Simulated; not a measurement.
# Au (hcp): from the first guess to the electronic structure, part 2 of 3

Aim: bring Au (hcp) to zero pressure, then compute its bands, density of states and charges. Whether the element takes this structure at low temperature is a separate question.

DFT r²SCAN, scalar-relativistic, plane waves, PAW (the target; the first runs use scalar-relativistic PBE). The steps go on from the part before.

## 3. First run at r²SCAN

This is Au in the hcp structure; at room conditions it is fcc.

Contents of input.yaml:

```yaml
crystal:
  lattice:
    - [2.9501219574, 0.0, 0.0]
    - [-1.4750609787, 2.5548805594, 0.0]
    - [0.0, 0.0, 4.7997738704]
  atoms:
    - { symbol: Au, position: [0.3333333333, 0.6666666667, 0.75] }
    - { symbol: Au, position: [0.6666666667, 0.3333333333, 0.25] }
basis:
  ecutwfc: 500
  ecutrho_ratio: 4
kpoints:
  mp_grid: { grid: [16, 16, 10] }
hamiltonian:
  xc: r2scan
scf:
  occupations: { method: gaussian, width: 0.05 }
output:
  forces: true
  stress: true
  eigenvalues: true
relax:
  f_tol: 0.02
  max_steps: 40
  cell: { stress_tol: 0.2, fix: [volume] }
```

Log:

```text
Warning: RAYON_NUM_THREADS=2 ignored (pool sized by the plan → 2); use --threads N
Engine: dft, aarch64-unknown-linux-gnu
Pseudopotentials: kind: paw
Pseudopotential: Au, paw, valence charge 19, recommended cutoff 500 eV (meta_gga), Au.paw
Functional definition: r2SCAN
  parameter k0 = 0.174
  parameter k1 = 0.065
  parameter a1 = 4.9479
  exchange = r2scan_x(k0 = k0, k1 = k1, a1 = a1)
  correlation = r2scan_c
Crystal: 2 atoms, lattice volume = 36.177 Å³
Basis set: ecut = 500 eV, 941 PW (Γ), exchange–correlation on 96×96×144 points (64 copies of the dense FFT grid, shifted against one another)
Bands: 23, of which v1, the nominal top of the filled ones, is band 19 counted from 1 (18 counted from 0)
Symmetry: 24 space group operations
Space group: P63/mmc (ITA 194), of the structure as read, at distance tolerance 3.3e-5 Å
k-points: 180 of 2560
Non-local potential: Au, projectors of the file, l = 0: 3, l = 1: 2, l = 2: 2, l = 3: 1
PAW form: soft (Blöchl's): semilocal exchange-correlation on the pseudo side does not see the compensation charge
PAW frozen core: Au, regenerated for the run's functional (the file was generated under x = pbe(κ = 0.804, μ = 0.2195149727645171), c = pbe(β = 0.06672455060314922))
PAW one-centre angular grid: Au, 590 points (default); XC on 160 Gauss nodes
Initial density: superposition of atomic densities (neutral atoms: chi_scale 0, normalization atom), corrected by the library's trained network
Initial wavefunctions: pseudopotential atomic-orbital guess
Functional: x = r2scan, c = r2scan; τ floored in thin density (d = 2e-4 eV/Å³)
SCF iter   1: F=—  HF=-26326.997068 eV  |F-HF|=—  |Δ(HF+E_count)|=         —  Δρ=1.53e-2  dr2=8.87e-2  dr2_τ=5.25e-3  ethr=1.77e-3  ⟨swp⟩=5.0  Hψ=15970  notcnv=0
preconditioner: auto → Kerker (q_TF=auto, 2.751 Å⁻¹)  [metal: Δε(μ)=0.020 eV  Ē_g=11.135 eV  σ=0.050 eV  W_gap=0.22  n_scr=10 (ndim 8)  ℏωp=29.0 eV  f_vac=0.000  D(μ)=1.38/eV (n_scr^D=10)]
SCF iter   2: F=—  HF=-26326.978037 eV  |F-HF|=—  |Δ(HF+E_count)|=   1.90e-2  Δρ=5.98e-3  dr2=1.24e-2  dr2_τ=2.30e-3  ethr=2.33e-4  ⟨swp⟩=2.5  Hψ=7361  notcnv=0  defer=44
SCF iter   3: F=—  HF=-26326.978912 eV  |F-HF|=—  |Δ(HF+E_count)|=   8.75e-4  Δρ=2.22e-3  dr2=1.45e-3  dr2_τ=6.10e-5  ethr=3.28e-5  ⟨swp⟩=2.0  Hψ=6276  notcnv=0  defer=44
SCF iter   4: F=—  HF=-26326.979376 eV  |F-HF|=—  |Δ(HF+E_count)|=   4.64e-4  Δρ=6.62e-4  dr2=1.08e-4  dr2_τ=9.39e-6  ethr=3.82e-6  ⟨swp⟩=2.0  Hψ=7526  notcnv=0  defer=44
SCF iter   5: F=—  HF=-26326.979408 eV  |F-HF|=—  |Δ(HF+E_count)|=   3.24e-5  Δρ=1.88e-4  dr2=1.56e-5  dr2_τ=7.87e-7  ethr=2.84e-7  ⟨swp⟩=2.2  Hψ=6442  notcnv=0  defer=44
SCF iter   6: F=—  HF=-26326.979412 eV  |F-HF|=—  |Δ(HF+E_count)|=   4.34e-6  Δρ=3.73e-5  dr2=5.22e-7  dr2_τ=1.13e-8  ethr=4.10e-8  ⟨swp⟩=2.0  Hψ=6007  notcnv=0  defer=44
SCF iter   7: F=-26326.979413 eV  HF=-26326.979413 eV  |F-HF|=1.42e-8  |Δ(HF+E_count)|=   1.55e-7  Δρ=8.63e-6  dr2=2.84e-8  dr2_τ=3.22e-9  ethr=2.63e-10  ⟨swp⟩=6.5  Hψ=17530  notcnv=0
SCF 1 converged in 7 iterations: F = -26326.979413 eV  dr2 = 2.84e-8
relax step   1: F+E_penalty+E_count = -26326.97941266 eV  Δ(F+E_penalty+E_count) = +0.000e0 eV  max|allowed force component| = 6.476e-17 eV/Å  Δτ_max = 0.0000 Å  P = -3.770 GPa  Ω = 36.177 Å³  fix = [volume]  reactions: volume -3.770 GPa  (7 SCF iters, dr2 threshold 1.00e-7 eV, accepted)
Basis set: ecut = 500 eV, 917 PW (Γ), exchange–correlation on 96×96×144 points (64 copies of the dense FFT grid, shifted against one another)
Initial density: handed on by an earlier stage of this run
Initial wavefunctions: those handed on with the density
iter 1 solved again at ethr=8.22e-7 eV; its pass at ethr=3.10e-3 eV (dr2=3.12e-4 eV) is discarded
SCF iter   1: F=—  HF=-26326.968753 eV  |F-HF|=—  |Δ(HF+E_count)|=         —  Δρ=1.41e-3  dr2=2.47e-4  dr2_τ=1.49e-2  ethr=8.22e-7  ⟨swp⟩=2.0  Hψ=24080  notcnv=0
preconditioner: auto → Kerker (q_TF=auto, 2.751 Å⁻¹)  [metal: Δε(μ)=0.037 eV  Ē_g=11.051 eV  σ=0.050 eV  W_gap=0.39  n_scr=10 (ndim 8)  ℏωp=29.0 eV  f_vac=0.000  D(μ)=0.96/eV (n_scr^D=2)]
SCF iter   2: F=—  HF=-26326.984279 eV  |F-HF|=—  |Δ(HF+E_count)|=   1.55e-2  Δρ=8.62e-4  dr2=1.58e-4  dr2_τ=5.69e-6  ethr=6.51e-7  ⟨swp⟩=2.1  Hψ=8282  notcnv=0
SCF iter   3: F=—  HF=-26326.984272 eV  |F-HF|=—  |Δ(HF+E_count)|=   6.98e-6  Δρ=4.93e-4  dr2=5.63e-5  dr2_τ=3.14e-6  ethr=4.17e-7  ⟨swp⟩=1.3  Hψ=4202  notcnv=0
SCF iter   4: F=—  HF=-26326.984273 eV  |F-HF|=—  |Δ(HF+E_count)|=   1.06e-6  Δρ=9.34e-5  dr2=2.81e-6  dr2_τ=1.35e-7  ethr=1.48e-7  ⟨swp⟩=2.4  Hψ=6585  notcnv=0
SCF iter   5: F=—  HF=-26326.984274 eV  |F-HF|=—  |Δ(HF+E_count)|=   3.37e-7  Δρ=5.86e-5  dr2=1.16e-6  dr2_τ=1.78e-8  ethr=7.40e-9  ⟨swp⟩=1.0  Hψ=4144  notcnv=0
SCF iter   6: F=—  HF=-26326.984274 eV  |F-HF|=—  |Δ(HF+E_count)|=   1.45e-7  Δρ=3.00e-5  dr2=3.19e-7  dr2_τ=3.05e-9  ethr=3.05e-9  ⟨swp⟩=1.0  Hψ=4140  notcnv=0
SCF iter   7: F=-26326.984274 eV  HF=-26326.984274 eV  |F-HF|=2.84e-10  |Δ(HF+E_count)|=   2.07e-8  Δρ=1.18e-5  dr2=4.82e-8  dr2_τ=5.15e-10  ethr=5.26e-10  ⟨swp⟩=4.0  Hψ=13455  notcnv=0
SCF 2 converged in 7 iterations: F = -26326.984274 eV  dr2 = 4.82e-8
relax step   2: F+E_penalty+E_count = -26326.98427371 eV  Δ(F+E_penalty+E_count) = -4.861e-3 eV  max|allowed force component| = 6.939e-17 eV/Å  Δτ_max = 0.0000 Å  P = -3.909 GPa  Ω = 36.177 Å³  energy of the carried Pulay correction = +1.255e-6 eV  fix = [volume]  reactions: volume -3.909 GPa  (7 SCF iters, dr2 threshold 2.00e-7 eV, accepted)
Basis set: ecut = 500 eV, 907 PW (Γ), exchange–correlation on 96×96×144 points (64 copies of the dense FFT grid, shifted against one another)
iter 1 solved again at ethr=1.07e-5 eV; its pass at ethr=3.10e-3 eV (dr2=4.07e-3 eV) is discarded
SCF iter   1: F=—  HF=-26326.745427 eV  |F-HF|=—  |Δ(HF+E_count)|=         —  Δρ=4.83e-3  dr2=4.13e-3  dr2_τ=2.50e-1  ethr=1.07e-5  ⟨swp⟩=1.5  Hψ=24092  notcnv=0
preconditioner: auto → Kerker (q_TF=auto, 2.751 Å⁻¹)  [metal: Δε(μ)=0.052 eV  Ē_g=11.112 eV  σ=0.050 eV  W_gap=0.44  n_scr=10 (ndim 8)  ℏωp=29.0 eV  f_vac=0.000  D(μ)=0.68/eV (n_scr^D=2)]
SCF iter   2: F=—  HF=-26326.971731 eV  |F-HF|=—  |Δ(HF+E_count)|=   2.26e-1  Δρ=2.86e-3  dr2=1.34e-3  dr2_τ=1.09e-4  ethr=1.07e-5  ⟨swp⟩=2.4  Hψ=8371  notcnv=0
SCF iter   3: F=—  HF=-26326.972135 eV  |F-HF|=—  |Δ(HF+E_count)|=   4.03e-4  Δρ=1.71e-3  dr2=4.79e-4  dr2_τ=4.80e-5  ethr=3.53e-6  ⟨swp⟩=2.2  Hψ=5435  notcnv=0
SCF iter   4: F=—  HF=-26326.972379 eV  |F-HF|=—  |Δ(HF+E_count)|=   2.45e-4  Δρ=1.48e-4  dr2=4.59e-6  dr2_τ=2.47e-6  ethr=1.26e-6  ⟨swp⟩=2.0  Hψ=6184  notcnv=0
SCF iter   5: F=—  HF=-26326.972387 eV  |F-HF|=—  |Δ(HF+E_count)|=   7.71e-6  Δρ=6.64e-5  dr2=9.79e-7  dr2_τ=6.49e-8  ethr=1.21e-8  ⟨swp⟩=2.0  Hψ=6092  notcnv=0
SCF iter   6: F=-26326.972388 eV  HF=-26326.972388 eV  |F-HF|=4.11e-8  |Δ(HF+E_count)|=   1.43e-6  Δρ=2.01e-5  dr2=1.27e-7  dr2_τ=5.26e-9  ethr=5.26e-10  ⟨swp⟩=3.4  Hψ=16647  notcnv=0
SCF 3 converged in 6 iterations: F = -26326.972388 eV  dr2 = 1.27e-7
relax step   3: F+E_penalty+E_count = -26326.97238844 eV  Δ(F+E_penalty+E_count) = +1.189e-2 eV  max|allowed force component| = 7.401e-17 eV/Å  Δτ_max = 0.0000 Å  P = -2.944 GPa  Ω = 36.177 Å³  energy of the carried Pulay correction = +6.496e-6 eV  fix = [volume]  (6 SCF iters, dr2 threshold 2.00e-7 eV, rejected (line search))
Basis set: ecut = 500 eV, 905 PW (Γ), exchange–correlation on 96×96×144 points (64 copies of the dense FFT grid, shifted against one another)
iter 1 solved again at ethr=6.08e-6 eV; its pass at ethr=3.10e-3 eV (dr2=2.31e-3 eV) is discarded
SCF iter   1: F=—  HF=-26326.870283 eV  |F-HF|=—  |Δ(HF+E_count)|=         —  Δρ=3.68e-3  dr2=2.21e-3  dr2_τ=1.19e-1  ethr=6.08e-6  ⟨swp⟩=2.0  Hψ=23650  notcnv=0
preconditioner: auto → Kerker (q_TF=auto, 2.751 Å⁻¹)  [metal: Δε(μ)=0.044 eV  Ē_g=11.084 eV  σ=0.050 eV  W_gap=0.46  n_scr=10 (ndim 8)  ℏωp=29.0 eV  f_vac=0.000  D(μ)=0.44/eV (n_scr^D=2)]
SCF iter   2: F=—  HF=-26326.985340 eV  |F-HF|=—  |Δ(HF+E_count)|=   1.15e-1  Δρ=1.97e-3  dr2=6.13e-4  dr2_τ=5.88e-5  ethr=5.82e-6  ⟨swp⟩=2.1  Hψ=8294  notcnv=0
SCF iter   3: F=—  HF=-26326.985536 eV  |F-HF|=—  |Δ(HF+E_count)|=   1.96e-4  Δρ=1.16e-3  dr2=2.15e-4  dr2_τ=2.00e-5  ethr=1.61e-6  ⟨swp⟩=2.2  Hψ=5211  notcnv=0
SCF iter   4: F=—  HF=-26326.985640 eV  |F-HF|=—  |Δ(HF+E_count)|=   1.04e-4  Δρ=8.01e-5  dr2=1.27e-6  dr2_τ=3.96e-7  ethr=5.64e-7  ⟨swp⟩=2.1  Hψ=6269  notcnv=0
SCF iter   5: F=—  HF=-26326.985639 eV  |F-HF|=—  |Δ(HF+E_count)|=   7.20e-7  Δρ=3.53e-5  dr2=2.88e-7  dr2_τ=2.54e-8  ethr=3.35e-9  ⟨swp⟩=2.0  Hψ=6153  notcnv=0
SCF iter   6: F=—  HF=-26326.985640 eV  |F-HF|=—  |Δ(HF+E_count)|=   4.03e-7  Δρ=1.03e-5  dr2=3.49e-8  dr2_τ=1.34e-9  ethr=7.59e-10  ⟨swp⟩=2.0  Hψ=6070  notcnv=0
SCF iter   7: F=—  HF=-26326.985640 eV  |F-HF|=—  |Δ(HF+E_count)|=   2.71e-8  Δρ=2.69e-6  dr2=2.18e-9  dr2_τ=5.65e-11  ethr=9.18e-11  ⟨swp⟩=2.0  Hψ=6102  notcnv=0
SCF iter   8: F=—  HF=-26326.985640 eV  |F-HF|=—  |Δ(HF+E_count)|=   3.69e-9  Δρ=1.65e-6  dr2=8.98e-10  dr2_τ=1.62e-11  ethr=1.00e-12  ⟨swp⟩=4.8  Hψ=14363  notcnv=0
SCF iter   9: F=-26326.985640 eV  HF=-26326.985640 eV  |F-HF|=4.00e-11  |Δ(HF+E_count)|=  4.73e-11  Δρ=9.27e-7  dr2=2.91e-10  dr2_τ=6.10e-12  ethr=1.00e-12  ⟨swp⟩=3.0  Hψ=14251  notcnv=0
the search or the solves at the SCF's close seem to have found levels that the self-consistency loop had missed (the run counts 1). By its estimate they hold under 1e-12 electrons; where the run keeps them, the occupations were computed again with them
SCF 4 converged in 9 iterations: F = -26326.985640 eV  dr2 = 2.91e-10
relax step   4: F+E_penalty+E_count = -26326.98563991 eV  Δ(F+E_penalty+E_count) = -1.366e-3 eV  max|allowed force component| = 6.939e-17 eV/Å  Δτ_max = 0.0000 Å  P = -3.817 GPa  Ω = 36.177 Å³  energy of the carried Pulay correction = +2.838e-6 eV  fix = [volume]  reactions: volume -3.817 GPa  (9 SCF iters, accepted)
iter 1 solved again at ethr=1.10e-7 eV; its pass at ethr=3.10e-3 eV (dr2=4.19e-5 eV) is discarded
SCF iter   1: F=—  HF=-26326.984870 eV  |F-HF|=—  |Δ(HF+E_count)|=         —  Δρ=3.11e-4  dr2=1.49e-5  dr2_τ=9.14e-4  ethr=1.10e-7  ⟨swp⟩=3.1  Hψ=22710  notcnv=0
preconditioner: auto → none  [insulator: Δε(μ)=0.077 eV  Ē_g=11.064 eV  σ=0.050 eV  W_gap=0.52  n_scr=10 (ndim 8)  ℏωp=29.0 eV  f_vac=0.000  D(μ)=0.65/eV (n_scr^D=2)  ε∞_Penn≈7.8]
SCF iter   2: F=—  HF=-26326.985809 eV  |F-HF|=—  |Δ(HF+E_count)|=   9.39e-4  Δρ=1.90e-4  dr2=8.31e-6  dr2_τ=3.07e-7  ethr=3.92e-8  ⟨swp⟩=2.1  Hψ=7603  notcnv=0
SCF iter   3: F=—  HF=-26326.985808 eV  |F-HF|=—  |Δ(HF+E_count)|=   8.65e-7  Δρ=1.14e-4  dr2=2.48e-6  dr2_τ=1.61e-7  ethr=2.19e-8  ⟨swp⟩=1.0  Hψ=4144  notcnv=0
SCF iter   4: F=-26326.985808 eV  HF=-26326.985808 eV  |F-HF|=4.42e-9  |Δ(HF+E_count)|=   2.56e-7  Δρ=9.58e-6  dr2=2.99e-8  dr2_τ=2.50e-9  ethr=3.92e-10  ⟨swp⟩=3.4  Hψ=18476  notcnv=0
SCF 5 converged in 4 iterations: F = -26326.985808 eV  dr2 = 2.99e-8
relax step   5: F+E_penalty+E_count = -26326.98580825 eV  Δ(F+E_penalty+E_count) = -1.683e-4 eV  max|allowed force component| = 1.156e-18 eV/Å  Δτ_max = 0.0000 Å  P = -3.856 GPa  Ω = 36.177 Å³  energy of the carried Pulay correction = +2.523e-6 eV  fix = [volume]  reactions: volume -3.856 GPa  (4 SCF iters, dr2 threshold 1.49e-7 eV, accepted)
Initial wavefunctions: pseudopotential atomic-orbital guess (no wavefunctions were taken with the density)
iter 1 solved again at ethr=1.42e-8 eV; its pass at ethr=3.10e-3 eV (dr2=5.39e-6 eV) is discarded
SCF iter   1: F=—  HF=-26326.984144 eV  |F-HF|=—  |Δ(HF+E_count)|=         —  Δρ=8.42e-4  dr2=5.28e-6  dr2_τ=2.25e-6  ethr=1.42e-8  ⟨swp⟩=3.3  Hψ=27836  notcnv=0
preconditioner: auto → none  [insulator: Δε(μ)=0.081 eV  Ē_g=11.065 eV  σ=0.050 eV  W_gap=0.55  n_scr=10 (ndim 8)  ℏωp=29.0 eV  f_vac=0.000  D(μ)=0.66/eV (n_scr^D=2)  ε∞_Penn≈7.8]
SCF iter   2: F=—  HF=-26326.985152 eV  |F-HF|=—  |Δ(HF+E_count)|=   1.01e-3  Δρ=4.21e-4  dr2=1.23e-6  dr2_τ=3.86e-5  ethr=1.39e-8  ⟨swp⟩=2.0  Hψ=6107  notcnv=0
SCF iter   3: F=—  HF=-26326.985853 eV  |F-HF|=—  |Δ(HF+E_count)|=   7.01e-4  Δρ=6.14e-5  dr2=1.46e-7  dr2_τ=7.35e-7  ethr=3.24e-9  ⟨swp⟩=2.0  Hψ=6556  notcnv=0
SCF iter   4: F=—  HF=-26326.985866 eV  |F-HF|=—  |Δ(HF+E_count)|=   1.29e-5  Δρ=1.43e-5  dr2=2.42e-8  dr2_τ=2.74e-8  ethr=3.85e-10  ⟨swp⟩=2.0  Hψ=6168  notcnv=0
SCF iter   5: F=—  HF=-26326.985866 eV  |F-HF|=—  |Δ(HF+E_count)|=   5.03e-7  Δρ=4.26e-6  dr2=2.36e-9  dr2_τ=1.75e-9  ethr=6.38e-11  ⟨swp⟩=2.0  Hψ=6133  notcnv=0
SCF iter   6: F=-26326.985866 eV  HF=-26326.985866 eV  |F-HF|=8.37e-10  |Δ(HF+E_count)|=   4.04e-8  Δρ=7.57e-7  dr2=8.98e-11  dr2_τ=2.94e-11  ethr=1.00e-12  ⟨swp⟩=3.0  Hψ=16403  notcnv=0
SCF 6 converged in 6 iterations: F = -26326.985866 eV  dr2 = 8.98e-11
relax step   6: F+E_penalty+E_count = -26326.98586616 eV  Δ(F+E_penalty+E_count) = -5.791e-5 eV  max|allowed force component| = 1.850e-17 eV/Å  Δτ_max = 0.0000 Å  P = -3.856 GPa  Ω = 36.177 Å³  fix = [volume]  reactions: volume -3.856 GPa  stress off target by 8.69e-2 GPa on what of the cell is left free  SCF on the basis re-selected at this cell (its energy is not comparable with the rows above)  (6 SCF iters)
basis re-selected at this cell: Δ(F+E_penalty+E_count) = -5.791e-5 eV, ΔP = -0.000 GPa vs the last step (what re-selecting the basis moved, of the pressure what is left beyond the Pulay correction that the steps carried, after the strain that the cell walked since its last selection, with what the two solves' SCF thresholds leave and, on support functions, any second-order correction that the steps lacked; it is no measure of the basis error at this ecutwfc). This SCF's stress stands 8.69e-2 GPa from its target on what of the cell is left free (relax.cell.stress_tol is 2.00e-1 GPa) and its largest allowed force component is 1.85e-17 eV/Å (relax.f_tol is 2.00e-2 eV/Å): within both
SCF converged after 6 iterations
Free energy (F): -26326.985866 eV
Harris-Foulkes:  -26326.985866 eV  (|F-HF|=8.37e-10)
Internal energy: -26326.985038 eV  (E = F + TS)
E sigma→0 (E₀):  -26326.985452 eV
Entropy (-TS):   -0.000828 eV (-0.414 meV/atom)
Fermi energy:    18.931200 eV
--- Per-component energies (eV) ---
  E_band       = -503.147722
  E_kinetic    = 1209.617239
  E_local      = -3600.101648  (includes V_loc(G=0)·N_el)
  E_nonlocal   = 152.170240
  E_hartree    = 1528.296636
  E_xc         = -435.302957
  E_vxc        = -612.186224  (∫ρ·V_xc dr)
  E_paw        = -19462.708255  (= ΣΔE_a)
  E_vpaw       = -751.049213  (= ΣTr[D̂ρ^β])
  E_aug_tail   = 0.001426  (compensation charges beyond the density's cutoff)
  E_vtau       = 41.806933  (kinetic-family band-sum trace: ∫τ·v_τ [+ j·A + Jᵃ·Aᵃ] dr)
  E_ewald      = -5718.605071
  E_core_change = -0.352647  (= ΣΔE_core)
  E_smearing   = -0.000828  (= −TS)
  E_closure    = 0.000000  (closes the sum)
  Σ components = -26326.985866   (vs F -26326.985866, Δ=0.00e0)
--- Forces (eV/Å), atoms counted from 1 ---
  atom   1  Au     0.00000000     0.00000000    -0.00000000
  atom   2  Au     0.00000000    -0.00000000     0.00000000
  max |Σ_I F_I| component: 9.25e-18 eV/Å
--- Stress (GPa, compression-positive) ---
       -3.812974      -0.000000      -0.000000
       -0.000000      -3.812974       0.000000
       -0.000000       0.000000      -3.943365
  P = ⅓ Tr σ = -3.8564 GPa (-38.564 kbar)
--- Band table (eV; the first three rows and the last of 180) ---
  k-point 0: bands = ["-88.5260", "-88.5180", "-39.4729", "-39.3319", "-39.3319", "-39.3086", "-39.3086", "-39.3077", "9.4486", "11.7409", "14.0650", "14.3481", "14.3481", "14.6276", "14.6276", "15.2872", "15.2872", "16.5402", "16.5402", "18.1778", "21.3167", "34.2181", "35.1415"]
  k-point 1: bands = ["-88.5258", "-88.5182", "-39.4689", "-39.3313", "-39.3313", "-39.3117", "-39.3092", "-39.3092", "9.5296", "11.7393", "14.0485", "14.3299", "14.3299", "14.6053", "14.6053", "15.3446", "15.3446", "16.5279", "16.5279", "17.5409", "22.1097", "33.9801", "35.2881"]
  k-point 2: bands = ["-88.5252", "-88.5188", "-39.4573", "-39.3297", "-39.3297", "-39.3236", "-39.3108", "-39.3108", "9.7670", "11.7219", "14.0073", "14.2936", "14.2936", "14.5451", "14.5451", "15.4943", "15.4943", "16.4196", "16.4865", "16.4865", "23.7066", "33.5170", "35.2572"]
  k-point 179: bands = ["-88.5137", "-88.5137", "-39.4589", "-39.4589", "-39.4282", "-39.4282", "-39.3466", "-39.3466", "13.0672", "13.0672", "13.7548", "13.7548", "14.3745", "14.3745", "15.1637", "15.1637", "16.6239", "16.6239", "22.6324", "22.6324", "23.8519", "23.8519", "25.8782"]
--- Relaxed structure (5 steps of the walk, 4 accepted, 1 SCFs on fresh bases) ---
  F+E_penalty+E_count = -26326.98586616 eV   max|allowed force component| = 1.850e-17 eV/Å   (the final SCF, on the basis selected at the relaxed cell)
  cell:  # Å, volume = 36.1769 Å³
    - [2.9154642288771058, -2.7486745543324862e-33, 2.8632026607630066e-34]
    - [-1.4577321144385529, 2.5248660860323824, 5.520836619416658e-35]
    - [4.658358371334212e-34, 3.7266866970673686e-34, 4.91456725446365]
  atoms:
    - { symbol: Au, position: [0.33333333333333326, 0.6666666666666665, 0.7499999999999999] }
    - { symbol: Au, position: [0.6666666666666666, 0.33333333333333326, 0.24999999999999997] }
```

Wall time 49 s (2 threads of an Arm CPU, shared host); peak memory 0.52 GiB.

The steps of the relaxation:

| step | energy from step 1 (meV/atom) | largest force component (eV/Å) | pressure (GPa) | volume (Å³/atom) |
| --- | --- | --- | --- | --- |
| 1 | 0.0 | 0.000 | -3.77 | 18.088 |
| 2 | -2.4 | 0.000 | -3.91 | 18.088 |
| 3 | 3.5 | 0.000 | -2.94 | 18.088 |
| 4 | -3.1 | 0.000 | -3.82 | 18.088 |
| 5 | -3.2 | 0.000 | -3.86 | 18.088 |
| 6 | -3.2 | 0.000 | -3.86 | 18.088 |

Step 1 is the start. Step 3 was tried and not accepted. Step 6 repeats the geometry before it on a plane-wave basis chosen anew for the final cell, which leaves the energy as it was.

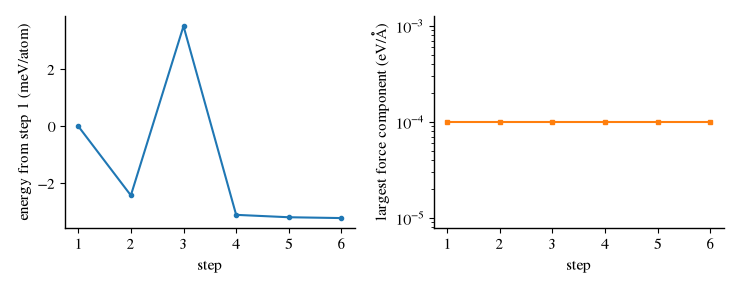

Energy (left) and largest force (right) by step.

Read off: volume 18.088 Å³/atom, pressure -3.86 GPa, no gap.

## 4. Stepping to 17.623 Å³/atom, shape and atoms relaxed

Edit input.yaml of step 3 so:

```diff
@@ -2,5 +2,5 @@
   lattice:
-    - [2.9501219574, 0.0, 0.0]
-    - [-1.4750609787, 2.5548805594, 0.0]
-    - [0.0, 0.0, 4.7997738704]
+    - [2.8902618724, 0.0, 0.0]
+    - [-1.4451309362, 2.503040205, 0.0]
+    - [0.0, 0.0, 4.8720839083]
   atoms:
@@ -22,4 +22,4 @@
 relax:
-  f_tol: 0.02
+  f_tol: 0.01
   max_steps: 40
-  cell: { stress_tol: 0.2, fix: [volume] }
+  cell: { stress_tol: 0.1, fix: [volume] }
```

Log (excerpt; [...] marks lines left out):

```text
Warning: RAYON_NUM_THREADS=2 ignored (pool sized by the plan → 2); use --threads N
[...]
[... 3 set-up lines as earlier in the session ...]
[...]
Crystal: 2 atoms, lattice volume = 35.247 Å³
Basis set: ecut = 500 eV, 881 PW (Γ), exchange–correlation on 96×96×144 points (64 copies of the dense FFT grid, shifted against one another)
[...]
  F+E_penalty+E_count = -26326.99822619 eV   max|allowed force component| = 1.850e-16 eV/Å   (the final SCF, on the basis selected at the relaxed cell)
  cell:  # Å, volume = 35.2468 Å³
    - [2.8949142104426535, 9.05461136368931e-34, 1.1318264204611636e-34]
    - [-1.4474571052213268, 2.5070692480199086, 1.3944676553569685e-34]
    - [1.907907841456441e-34, 3.815815682912882e-34, 4.856436903594162]
  atoms:
    - { symbol: Au, position: [0.3333333333333333, 0.6666666666666666, 0.75] }
    - { symbol: Au, position: [0.6666666666666666, 0.3333333333333333, 0.24999999999999997] }
```

Run time: 23 s. Hardware: 2 threads of an Arm CPU, shared host; peak memory 0.52 GiB.

How the relaxation went:

| step | energy from step 1 (meV/atom) | largest force component (eV/Å) | pressure (GPa) | volume (Å³/atom) |
| --- | --- | --- | --- | --- |
| 1 | 0.0 | 0.000 | -0.22 | 17.623 |
| 2 | -0.1 | 0.000 | -0.26 | 17.623 |
| 3 | -0.1 | 0.000 | -0.26 | 17.623 |

Step 1 is the start. Step 3 repeats the geometry before it on a plane-wave basis chosen anew for the final cell, which leaves the energy as it was.

Read off: volume 17.623 Å³/atom, pressure -0.26 GPa, metallic.

(Continued in part 3 of 3.)
